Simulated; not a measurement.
**Molecular dynamics of GaH5O2 (part 1 of 5)**

GaH5O2, computed with RHF/def2-mTZVP.

It belongs to a series of runs on one base structure; here: dynamics from the highest image of the converged band. Figures and captions count atoms from 1; the log counts them from 0 in places.

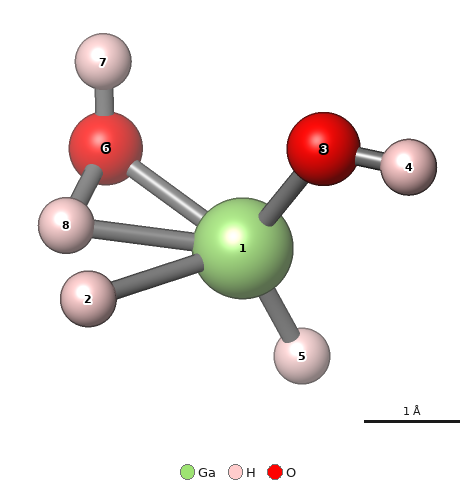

*The starting structure (ball-and-stick view, seen at a tilt; atoms are numbered from 1 in the order of the input). Sticks mark near contacts.*

Input file
```yaml
crystal:
  periodic: [false, false, false]
  atoms:
    - { symbol: Ga, position_ang: [-0.025432, 0.224065, -0.010932] }
    - { symbol: H, position_ang: [-0.258208, -0.197099, 1.805836] }
    - { symbol: O, position_ang: [1.668162, -0.110497, -0.440705] }
    - { symbol: H, position_ang: [1.856724, -0.650844, -1.19021] }
    - { symbol: H, position_ang: [-1.288298, -0.125975, -0.853098] }
    - { symbol: O, position_ang: [0.004295, 1.826029, 1.043547] }
    - { symbol: H, position_ang: [0.835901, 2.274812, 1.119235] }
    - { symbol: H, position_ang: [-0.119344, 0.798207, 1.777725] }
basis:
  gaussian: { orbitals: def2-mTZVP }
hamiltonian:
  xc: hf
md:
  timestep: 0.5
  n_steps: 200
  ensemble: nve
  temperature: 100.0
  initial_velocities: maxwell_boltzmann
  seed: 3394
```

Launch command:
```bash
dft run input.yaml --threads 1 --pin off --max-ram 2048MiB --backend cpu --events-out ev --progress --plain --runs-dir out
```

The program's output
```
Engine: dft, aarch64-unknown-linux-gnu
Functional definition: HF
  exchange = exact_x
  correlation = 0
1008 factors; integrals over basis functions are off by at most 6.0e-4 eV
mean field evaluation 1: about -56483.1608 eV, gradient 5.2e1 eV
mean field evaluation 2: about -56483.2356 eV, gradient 5.2e1 eV
mean field evaluation 4: about -56488.0835 eV, gradient 2.8e0 eV
mean field evaluation 8: about -56488.1171 eV, gradient 2.7e-1 eV
mean field -56488.11725071 eV, -2075.9000199424 hartree, gradient 3.4e-5 eV, S^2 0.000000; 0 other end points of the search recorded, 0 dependent functions left out
the calculation of the forces begins
reference -56488.11725071 eV, -2075.9000199424 hartree; 26, 26 occupied and 73, 73 virtual orbitals, 1008 factors
md step     0: t =     0.00 fs  T =   100.0 K  F+E_penalty+E_count = -56488.11725071 eV  E_kin = 0.077556 eV  conserved = -56488.03969471 eV  (37 SCF iters)
these checks for a lower state are left out or cut short: starts, cluster_reference, orbital_swaps, neighbouring_geometries, increment
1008 factors; integrals over basis functions are off by at most 6.0e-4 eV
mean field evaluation 16: about -56488.1125 eV, gradient 1.1e0 eV
mean field -56488.11445460 eV, -2075.8999171874 hartree, gradient 2.5e-5 eV, S^2 0.000000; 0 other end points of the search recorded, 0 dependent functions left out
the calculation of the forces begins
reference -56488.11445460 eV, -2075.8999171874 hartree; 26, 26 occupied and 73, 73 virtual orbitals, 1008 factors
md step     1: t =     0.50 fs  T =    96.5 K  F+E_penalty+E_count = -56488.11445460 eV  E_kin = 0.074837 eV  conserved = -56488.03961770 eV  (37 SCF iters)
[... from here on the SCF iterations and repeated set-up lines of each step are left out, up to the last step ...]
md step     2: t =     1.00 fs  T =    88.1 K  F+E_penalty+E_count = -56488.10775262 eV  E_kin = 0.068327 eV  conserved = -56488.03942546 eV  (36 SCF iters)
md step     3: t =     1.50 fs  T =    78.5 K  F+E_penalty+E_count = -56488.10008384 eV  E_kin = 0.060851 eV  conserved = -56488.03923287 eV  (37 SCF iters)
md step     4: t =     2.00 fs  T =    71.2 K  F+E_penalty+E_count = -56488.09437643 eV  E_kin = 0.055214 eV  conserved = -56488.03916285 eV  (36 SCF iters)
md step     5: t =     2.50 fs  T =    67.6 K  F+E_penalty+E_count = -56488.09170813 eV  E_kin = 0.052459 eV  conserved = -56488.03924953 eV  (37 SCF iters)
md step     6: t =     3.00 fs  T =    66.3 K  F+E_penalty+E_count = -56488.09079302 eV  E_kin = 0.051381 eV  conserved = -56488.03941191 eV  (37 SCF iters)
md step     7: t =     3.50 fs  T =    64.0 K  F+E_penalty+E_count = -56488.08917712 eV  E_kin = 0.049652 eV  conserved = -56488.03952504 eV  (37 SCF iters)
md step     8: t =     4.00 fs  T =    58.8 K  F+E_penalty+E_count = -56488.08511621 eV  E_kin = 0.045602 eV  conserved = -56488.03951439 eV  (37 SCF iters)
md step     9: t =     4.50 fs  T =    50.7 K  F+E_penalty+E_count = -56488.07873747 eV  E_kin = 0.039345 eV  conserved = -56488.03939290 eV  (37 SCF iters)
md step    10: t =     5.00 fs  T =    42.1 K  F+E_penalty+E_count = -56488.07188520 eV  E_kin = 0.032651 eV  conserved = -56488.03923372 eV  (36 SCF iters)
md step    11: t =     5.50 fs  T =    36.0 K  F+E_penalty+E_count = -56488.06701353 eV  E_kin = 0.027893 eV  conserved = -56488.03912061 eV  (37 SCF iters)
md step    12: t =     6.00 fs  T =    34.5 K  F+E_penalty+E_count = -56488.06587899 eV  E_kin = 0.026770 eV  conserved = -56488.03910939 eV  (37 SCF iters)
md step    13: t =     6.50 fs  T =    38.0 K  F+E_penalty+E_count = -56488.06865372 eV  E_kin = 0.029445 eV  conserved = -56488.03920909 eV  (37 SCF iters)
md step    14: t =     7.00 fs  T =    44.4 K  F+E_penalty+E_count = -56488.07378275 eV  E_kin = 0.034404 eV  conserved = -56488.03937886 eV  (37 SCF iters)
md step    15: t =     7.50 fs  T =    50.4 K  F+E_penalty+E_count = -56488.07863933 eV  E_kin = 0.039100 eV  conserved = -56488.03953963 eV  (37 SCF iters)
md step    16: t =     8.00 fs  T =    53.1 K  F+E_penalty+E_count = -56488.08077553 eV  E_kin = 0.041171 eV  conserved = -56488.03960416 eV  (37 SCF iters)
md step    17: t =     8.50 fs  T =    51.2 K  F+E_penalty+E_count = -56488.07926349 eV  E_kin = 0.039738 eV  conserved = -56488.03952587 eV  (37 SCF iters)
md step    18: t =     9.00 fs  T =    46.5 K  F+E_penalty+E_count = -56488.07537182 eV  E_kin = 0.036030 eV  conserved = -56488.03934189 eV  (37 SCF iters)
md step    19: t =     9.50 fs  T =    42.3 K  F+E_penalty+E_count = -56488.07195469 eV  E_kin = 0.032788 eV  conserved = -56488.03916667 eV  (37 SCF iters)
md step    20: t =    10.00 fs  T =    42.0 K  F+E_penalty+E_count = -56488.07170070 eV  E_kin = 0.032585 eV  conserved = -56488.03911614 eV  (57 SCF iters)
md step    21: t =    10.50 fs  T =    46.7 K  F+E_penalty+E_count = -56488.07539630 eV  E_kin = 0.036182 eV  conserved = -56488.03921433 eV  (36 SCF iters)
md step    22: t =    11.00 fs  T =    54.4 K  F+E_penalty+E_count = -56488.08156827 eV  E_kin = 0.042195 eV  conserved = -56488.03937342 eV  (37 SCF iters)
md step    23: t =    11.50 fs  T =    62.3 K  F+E_penalty+E_count = -56488.08779464 eV  E_kin = 0.048327 eV  conserved = -56488.03946735 eV  (37 SCF iters)
md step    24: t =    12.00 fs  T =    68.6 K  F+E_penalty+E_count = -56488.09261559 eV  E_kin = 0.053192 eV  conserved = -56488.03942346 eV  (37 SCF iters)
md step    25: t =    12.50 fs  T =    74.0 K  F+E_penalty+E_count = -56488.09667853 eV  E_kin = 0.057422 eV  conserved = -56488.03925605 eV  (36 SCF iters)
md step    26: t =    13.00 fs  T =    81.9 K  F+E_penalty+E_count = -56488.10256787 eV  E_kin = 0.063529 eV  conserved = -56488.03903866 eV  (37 SCF iters)
md step    27: t =    13.50 fs  T =    96.5 K  F+E_penalty+E_count = -56488.11369274 eV  E_kin = 0.074835 eV  conserved = -56488.03885757 eV  (37 SCF iters)
md step    28: t =    14.00 fs  T =   121.4 K  F+E_penalty+E_count = -56488.13294647 eV  E_kin = 0.094169 eV  conserved = -56488.03877766 eV  (37 SCF iters)
md step    29: t =    14.50 fs  T =   158.4 K  F+E_penalty+E_count = -56488.16169305 eV  E_kin = 0.122863 eV  conserved = -56488.03882992 eV  (36 SCF iters)
md step    30: t =    15.00 fs  T =   206.7 K  F+E_penalty+E_count = -56488.19931901 eV  E_kin = 0.160306 eV  conserved = -56488.03901332 eV  (37 SCF iters)
md step    31: t =    15.50 fs  T =   263.1 K  F+E_penalty+E_count = -56488.24333847 eV  E_kin = 0.204033 eV  conserved = -56488.03930571 eV  (37 SCF iters)
md step    32: t =    16.00 fs  T =   322.6 K  F+E_penalty+E_count = -56488.28988656 eV  E_kin = 0.250215 eV  conserved = -56488.03967198 eV  (37 SCF iters)
md step    33: t =    16.50 fs  T =   379.6 K  F+E_penalty+E_count = -56488.33445516 eV  E_kin = 0.294406 eV  conserved = -56488.04004915 eV  (37 SCF iters)
md step    34: t =    17.00 fs  T =   429.1 K  F+E_penalty+E_count = -56488.37305689 eV  E_kin = 0.332767 eV  conserved = -56488.04028956 eV  (36 SCF iters)
md step    35: t =    17.50 fs  T =   469.8 K  F+E_penalty+E_count = -56488.40452420 eV  E_kin = 0.364396 eV  conserved = -56488.04012812 eV  (36 SCF iters)
md step    36: t =    18.00 fs  T =   508.9 K  F+E_penalty+E_count = -56488.43406044 eV  E_kin = 0.394665 eV  conserved = -56488.03939587 eV  (37 SCF iters)
md step    37: t =    18.50 fs  T =   562.3 K  F+E_penalty+E_count = -56488.47464235 eV  E_kin = 0.436128 eV  conserved = -56488.03851433 eV  (37 SCF iters)
md step    38: t =    19.00 fs  T =   646.5 K  F+E_penalty+E_count = -56488.53988868 eV  E_kin = 0.501425 eV  conserved = -56488.03846320 eV  (37 SCF iters)
md step    39: t =    19.50 fs  T =   761.5 K  F+E_penalty+E_count = -56488.63020467 eV  E_kin = 0.590607 eV  conserved = -56488.03959787 eV  (37 SCF iters)
md step    40: t =    20.00 fs  T =   886.3 K  F+E_penalty+E_count = -56488.72836336 eV  E_kin = 0.687374 eV  conserved = -56488.04098915 eV  (37 SCF iters)
md step    41: t =    20.50 fs  T =   994.4 K  F+E_penalty+E_count = -56488.81280438 eV  E_kin = 0.771241 eV  conserved = -56488.04156351 eV  (36 SCF iters)
md step    42: t =    21.00 fs  T =  1073.2 K  F+E_penalty+E_count = -56488.87349749 eV  E_kin = 0.832342 eV  conserved = -56488.04115523 eV  (37 SCF iters)
md step    43: t =    21.50 fs  T =  1128.3 K  F+E_penalty+E_count = -56488.91533676 eV  E_kin = 0.875079 eV  conserved = -56488.04025791 eV  (37 SCF iters)
md step    44: t =    22.00 fs  T =  1175.8 K  F+E_penalty+E_count = -56488.95132859 eV  E_kin = 0.911916 eV  conserved = -56488.03941210 eV  (37 SCF iters)
md step    45: t =    22.50 fs  T =  1231.8 K  F+E_penalty+E_count = -56488.99425527 eV  E_kin = 0.955309 eV  conserved = -56488.03894637 eV  (37 SCF iters)
md step    46: t =    23.00 fs  T =  1305.2 K  F+E_penalty+E_count = -56489.05123414 eV  E_kin = 1.012243 eV  conserved = -56488.03899082 eV  (37 SCF iters)
md step    47: t =    23.50 fs  T =  1395.0 K  F+E_penalty+E_count = -56489.12143858 eV  E_kin = 1.081896 eV  conserved = -56488.03954247 eV  (37 SCF iters)
md step    48: t =    24.00 fs  T =  1490.1 K  F+E_penalty+E_count = -56489.19617151 eV  E_kin = 1.155695 eV  conserved = -56488.04047641 eV  (36 SCF iters)
md step    49: t =    24.50 fs  T =  1572.7 K  F+E_penalty+E_count = -56489.26116734 eV  E_kin = 1.219700 eV  conserved = -56488.04146767 eV  (37 SCF iters)
md step    50: t =    25.00 fs  T =  1625.0 K  F+E_penalty+E_count = -56489.30219175 eV  E_kin = 1.260304 eV  conserved = -56488.04188800 eV  (37 SCF iters)
md step    51: t =    25.50 fs  T =  1642.5 K  F+E_penalty+E_count = -56489.31488279 eV  E_kin = 1.273854 eV  conserved = -56488.04102879 eV  (58 SCF iters)
md step    52: t =    26.00 fs  T =  1644.3 K  F+E_penalty+E_count = -56489.31431609 eV  E_kin = 1.275217 eV  conserved = -56488.03909908 eV  (37 SCF iters)
md step    53: t =    26.50 fs  T =  1665.8 K  F+E_penalty+E_count = -56489.32984691 eV  E_kin = 1.291908 eV  conserved = -56488.03793923 eV  (37 SCF iters)
md step    54: t =    27.00 fs  T =  1726.6 K  F+E_penalty+E_count = -56489.37812771 eV  E_kin = 1.339094 eV  conserved = -56488.03903337 eV  (36 SCF iters)
md step    55: t =    27.50 fs  T =  1807.6 K  F+E_penalty+E_count = -56489.44301512 eV  E_kin = 1.401880 eV  conserved = -56488.04113474 eV  (35 SCF iters)
md step    56: t =    28.00 fs  T =  1870.5 K  F+E_penalty+E_count = -56489.49277584 eV  E_kin = 1.450661 eV  conserved = -56488.04211446 eV  (36 SCF iters)
md step    57: t =    28.50 fs  T =  1894.4 K  F+E_penalty+E_count = -56489.51075245 eV  E_kin = 1.469222 eV  conserved = -56488.04153027 eV  (35 SCF iters)
md step    58: t =    29.00 fs  T =  1887.1 K  F+E_penalty+E_count = -56489.50381169 eV  E_kin = 1.463586 eV  conserved = -56488.04022599 eV  (37 SCF iters)
md step    59: t =    29.50 fs  T =  1872.1 K  F+E_penalty+E_count = -56489.49101051 eV  E_kin = 1.451942 eV  conserved = -56488.03906812 eV  (37 SCF iters)
md step    60: t =    30.00 fs  T =  1871.7 K  F+E_penalty+E_count = -56489.49015607 eV  E_kin = 1.451647 eV  conserved = -56488.03850885 eV  (37 SCF iters)
md step    61: t =    30.50 fs  T =  1897.2 K  F+E_penalty+E_count = -56489.51007635 eV  E_kin = 1.471400 eV  conserved = -56488.03867662 eV  (36 SCF iters)
md step    62: t =    31.00 fs  T =  1945.2 K  F+E_penalty+E_count = -56489.54814706 eV  E_kin = 1.508638 eV  conserved = -56488.03950878 eV  (37 SCF iters)
md step    63: t =    31.50 fs  T =  1999.3 K  F+E_penalty+E_count = -56489.59132800 eV  E_kin = 1.550571 eV  conserved = -56488.04075730 eV  (37 SCF iters)
md step    64: t =    32.00 fs  T =  2035.6 K  F+E_penalty+E_count = -56489.62057789 eV  E_kin = 1.578699 eV  conserved = -56488.04187847 eV  (36 SCF iters)
md step    65: t =    32.50 fs  T =  2034.6 K  F+E_penalty+E_count = -56489.61995349 eV  E_kin = 1.577949 eV  conserved = -56488.04200473 eV  (36 SCF iters)
md step    66: t =    33.00 fs  T =  1997.6 K  F+E_penalty+E_count = -56489.58977599 eV  E_kin = 1.549261 eV  conserved = -56488.04051512 eV  (37 SCF iters)
md step    67: t =    33.50 fs  T =  1954.6 K  F+E_penalty+E_count = -56489.55420986 eV  E_kin = 1.515886 eV  conserved = -56488.03832385 eV  (37 SCF iters)
md step    68: t =    34.00 fs  T =  1944.6 K  F+E_penalty+E_count = -56489.54591918 eV  E_kin = 1.508136 eV  conserved = -56488.03778311 eV  (29 SCF iters)
md step    69: t =    34.50 fs  T =  1976.8 K  F+E_penalty+E_count = -56489.57271347 eV  E_kin = 1.533118 eV  conserved = -56488.03959578 eV  (37 SCF iters)
md step    70: t =    35.00 fs  T =  2019.7 K  F+E_penalty+E_count = -56489.60808817 eV  E_kin = 1.566437 eV  conserved = -56488.04165096 eV  (37 SCF iters)
md step    71: t =    35.50 fs  T =  2035.0 K  F+E_penalty+E_count = -56489.62040174 eV  E_kin = 1.578266 eV  conserved = -56488.04213568 eV  (36 SCF iters)
md step    72: t =    36.00 fs  T =  2010.1 K  F+E_penalty+E_count = -56489.60013045 eV  E_kin = 1.558936 eV  conserved = -56488.04119494 eV  (35 SCF iters)
md step    73: t =    36.50 fs  T =  1960.0 K  F+E_penalty+E_count = -56489.55993473 eV  E_kin = 1.520127 eV  conserved = -56488.03980743 eV  (36 SCF iters)
md step    74: t =    37.00 fs  T =  1910.8 K  F+E_penalty+E_count = -56489.52064122 eV  E_kin = 1.481912 eV  conserved = -56488.03872882 eV  (36 SCF iters)
md step    75: t =    37.50 fs  T =  1883.5 K  F+E_penalty+E_count = -56489.49907485 eV  E_kin = 1.460759 eV  conserved = -56488.03831536 eV  (36 SCF iters)
md step    76: t =    38.00 fs  T =  1886.5 K  F+E_penalty+E_count = -56489.50178062 eV  E_kin = 1.463115 eV  conserved = -56488.03866550 eV  (37 SCF iters)
md step    77: t =    38.50 fs  T =  1912.8 K  F+E_penalty+E_count = -56489.52317639 eV  E_kin = 1.483479 eV  conserved = -56488.03969767 eV  (37 SCF iters)
md step    78: t =    39.00 fs  T =  1941.9 K  F+E_penalty+E_count = -56489.54710447 eV  E_kin = 1.506028 eV  conserved = -56488.04107598 eV  (36 SCF iters)
md step    79: t =    39.50 fs  T =  1947.9 K  F+E_penalty+E_count = -56489.55278376 eV  E_kin = 1.510721 eV  conserved = -56488.04206277 eV  (37 SCF iters)
md step    80: t =    40.00 fs  T =  1914.9 K  F+E_penalty+E_count = -56489.52675167 eV  E_kin = 1.485090 eV  conserved = -56488.04166216 eV  (37 SCF iters)
md step    81: t =    40.50 fs  T =  1853.7 K  F+E_penalty+E_count = -56489.47726079 eV  E_kin = 1.437627 eV  conserved = -56488.03963409 eV  (37 SCF iters)
md step    82: t =    41.00 fs  T =  1802.5 K  F+E_penalty+E_count = -56489.43564223 eV  E_kin = 1.397942 eV  conserved = -56488.03770001 eV  (37 SCF iters)
md step    83: t =    41.50 fs  T =  1795.0 K  F+E_penalty+E_count = -56489.43022160 eV  E_kin = 1.392157 eV  conserved = -56488.03806442 eV  (58 SCF iters)
md step    84: t =    42.00 fs  T =  1825.3 K  F+E_penalty+E_count = -56489.45579689 eV  E_kin = 1.415606 eV  conserved = -56488.04019088 eV  (37 SCF iters)
md step    85: t =    42.50 fs  T =  1855.6 K  F+E_penalty+E_count = -56489.48082169 eV  E_kin = 1.439106 eV  conserved = -56488.04171560 eV  (36 SCF iters)
md step    86: t =    43.00 fs  T =  1855.6 K  F+E_penalty+E_count = -56489.48076915 eV  E_kin = 1.439139 eV  conserved = -56488.04163005 eV  (36 SCF iters)
md step    87: t =    43.50 fs  T =  1823.5 K  F+E_penalty+E_count = -56489.45475937 eV  E_kin = 1.414235 eV  conserved = -56488.04052469 eV  (37 SCF iters)
md step    88: t =    44.00 fs  T =  1778.4 K  F+E_penalty+E_count = -56489.41852626 eV  E_kin = 1.379250 eV  conserved = -56488.03927657 eV  (37 SCF iters)
md step    89: t =    44.50 fs  T =  1744.2 K  F+E_penalty+E_count = -56489.39116157 eV  E_kin = 1.352725 eV  conserved = -56488.03843701 eV  (37 SCF iters)
md step    90: t =    45.00 fs  T =  1737.6 K  F+E_penalty+E_count = -56489.38588035 eV  E_kin = 1.347622 eV  conserved = -56488.03825808 eV  (37 SCF iters)
md step    91: t =    45.50 fs  T =  1762.2 K  F+E_penalty+E_count = -56489.40550957 eV  E_kin = 1.366697 eV  conserved = -56488.03881297 eV  (37 SCF iters)
md step    92: t =    46.00 fs  T =  1806.8 K  F+E_penalty+E_count = -56489.44127118 eV  E_kin = 1.401281 eV  conserved = -56488.03999059 eV  (36 SCF iters)
md step    93: t =    46.50 fs  T =  1848.5 K  F+E_penalty+E_count = -56489.47499924 eV  E_kin = 1.433651 eV  conserved = -56488.04134870 eV  (37 SCF iters)
md step    94: t =    47.00 fs  T =  1862.9 K  F+E_penalty+E_count = -56489.48677653 eV  E_kin = 1.444783 eV  conserved = -56488.04199395 eV  (37 SCF iters)
md step    95: t =    47.50 fs  T =  1841.0 K  F+E_penalty+E_count = -56489.46881658 eV  E_kin = 1.427794 eV  conserved = -56488.04102285 eV  (36 SCF iters)
md step    96: t =    48.00 fs  T =  1803.5 K  F+E_penalty+E_count = -56489.43762064 eV  E_kin = 1.398749 eV  conserved = -56488.03887199 eV  (36 SCF iters)
md step    97: t =    48.50 fs  T =  1789.3 K  F+E_penalty+E_count = -56489.42545790 eV  E_kin = 1.387698 eV  conserved = -56488.03775981 eV  (37 SCF iters)
md step    98: t =    49.00 fs  T =  1817.2 K  F+E_penalty+E_count = -56489.44832972 eV  E_kin = 1.409314 eV  conserved = -56488.03901607 eV  (37 SCF iters)
md step    99: t =    49.50 fs  T =  1866.2 K  F+E_penalty+E_count = -56489.48828071 eV  E_kin = 1.447316 eV  conserved = -56488.04096519 eV  (37 SCF iters)
md step   100: t =    50.00 fs  T =  1900.4 K  F+E_penalty+E_count = -56489.51559430 eV  E_kin = 1.473869 eV  conserved = -56488.04172529 eV  (36 SCF iters)
md step   101: t =    50.50 fs  T =  1902.5 K  F+E_penalty+E_count = -56489.51665161 eV  E_kin = 1.475481 eV  conserved = -56488.04117053 eV  (36 SCF iters)
md step   102: t =    51.00 fs  T =  1879.9 K  F+E_penalty+E_count = -56489.49802498 eV  E_kin = 1.457939 eV  conserved = -56488.04008602 eV  (37 SCF iters)
md step   103: t =    51.50 fs  T =  1852.3 K  F+E_penalty+E_count = -56489.47565804 eV  E_kin = 1.436540 eV  conserved = -56488.03911839 eV  (37 SCF iters)
md step   104: t =    52.00 fs  T =  1838.6 K  F+E_penalty+E_count = -56489.46452879 eV  E_kin = 1.425933 eV  conserved = -56488.03859545 eV  (36 SCF iters)
md step   105: t =    52.50 fs  T =  1849.2 K  F+E_penalty+E_count = -56489.47285342 eV  E_kin = 1.434184 eV  conserved = -56488.03866932 eV  (37 SCF iters)
md step   106: t =    53.00 fs  T =  1882.5 K  F+E_penalty+E_count = -56489.49937526 eV  E_kin = 1.459995 eV  conserved = -56488.03937978 eV  (36 SCF iters)
md step   107: t =    53.50 fs  T =  1924.3 K  F+E_penalty+E_count = -56489.53293558 eV  E_kin = 1.492377 eV  conserved = -56488.04055851 eV  (37 SCF iters)
md step   108: t =    54.00 fs  T =  1952.3 K  F+E_penalty+E_count = -56489.55574220 eV  E_kin = 1.514108 eV  conserved = -56488.04163451 eV  (37 SCF iters)
md step   109: t =    54.50 fs  T =  1948.5 K  F+E_penalty+E_count = -56489.55281405 eV  E_kin = 1.511163 eV  conserved = -56488.04165114 eV  (37 SCF iters)
md step   110: t =    55.00 fs  T =  1916.0 K  F+E_penalty+E_count = -56489.52608279 eV  E_kin = 1.485978 eV  conserved = -56488.04010509 eV  (37 SCF iters)
md step   111: t =    55.50 fs  T =  1884.6 K  F+E_penalty+E_count = -56489.49986779 eV  E_kin = 1.461606 eV  conserved = -56488.03826186 eV  (37 SCF iters)
md step   112: t =    56.00 fs  T =  1885.9 K  F+E_penalty+E_count = -56489.50098378 eV  E_kin = 1.462657 eV  conserved = -56488.03832686 eV  (36 SCF iters)
md step   113: t =    56.50 fs  T =  1919.1 K  F+E_penalty+E_count = -56489.52856413 eV  E_kin = 1.488408 eV  conserved = -56488.04015640 eV  (37 SCF iters)
```

Time and hardware: a run of the calculation behind this (8 atoms in its input) took 11 min (wall time) on one thread of Arm Neoverse N1, with a peak memory of 0.19 GiB. The host was shared, so the time is rough. The program was a development build.
